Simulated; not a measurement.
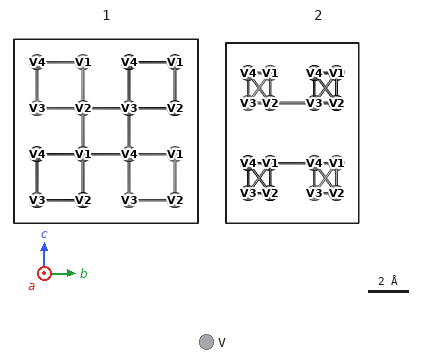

Two geometries of solid V (built on the random type) (coarse preliminary run), drawn at one scale. One is the start of a relaxation, the other its converged end. A ball-and-stick model of the conventional cell (4 times the calculation's cell), seen along the a axis. Lengths and directions refer to the drawn axes.

Level of theory: DFT PBE, scalar-relativistic, plane waves, PAW. Set-up: plane-wave cutoff 420 eV; k-point mesh 6 × 6 × 6; occupations gaussian; smearing width 0.1 eV; collinear spin; cell and atoms relaxed; force threshold 0.04 eV/Å; at most 70 steps.

Q: Which geometry has the lower energy?

A: Structure 1 is the relaxed one. Case: random cell with space group F222 (No. 22). The largest moves relative to the cell, 0.59 Å, are those of V1, V2, V3 and V4. V3 goes along [2 −1 −1]. The volume changes by −22.3 %, with a 4.791 → 2.629 Å (−45.1 %), b 6.648 → 9.222 Å (+38.7 %), c 9.028 → 9.220 Å (+2.1 %). Among the contacts that change: V1–V2 5.370 → 3.033 Å, V1–V1 4.791 → 2.629 Å, V1–V4 4.970 → 3.034 Å, V1–V3 1.867 → 3.260 Å. New bonds form: V1–V2 (3.03 → 2.40 Å), V3–V4 (3.03 → 2.40 Å). Bonds break: V1–V3 (1.87 → 3.26 Å), V2–V4 (1.87 → 3.26 Å). Bond angles that change, for instance: V4–V1–V4 127.1° → 180.0°, V2–V1–V4 97.1° → 94.3°. The space group (tolerance 0.01 Å) goes from F222 (No. 22) to I4_1/amd (No. 141). Over 21 accepted moves (27 points after the start) the energy falls by 1448 meV per atom. The largest force component goes from 2.7 to 0.00016 eV/Å. Pressure: 11.55 GPa at the start and 0.00 GPa at the end. The line search rejected the trial steps at points 10, 15, 23 of the run. At 3 points the geometry stayed and the basis and grid were re-selected for the new cell (energy shift of 57.9 meV per atom at most each time). The program noted that the starting moments weren't kept. The run took roughly 7 core-minutes on a shared host.
